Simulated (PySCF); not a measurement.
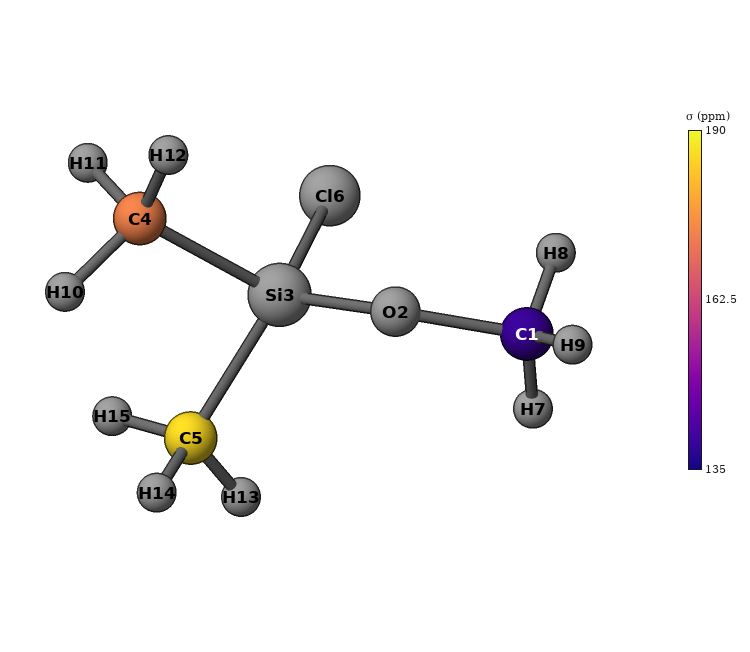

Atoms are coloured by their isotropic NMR shieldings (C only, the others grey). Geometry: a frame of a GFN2-xTB molecular-dynamics simulation, not a minimum. Properties computed with GIAO PBE0/pcSseg-1 NMR shielding, non-relativistic, gas phase (PySCF 2.14.0).

Give the isotropic NMR shieldings of the C atoms atom by atom.

```tsv
atom	σ (ppm)
C1	139.8
C4	173.4
C5	185.9
```

The PBE0/pcSseg-1 NMR shielding run behind this (15 atoms in its input) took 47 s on one thread (processor not recorded).
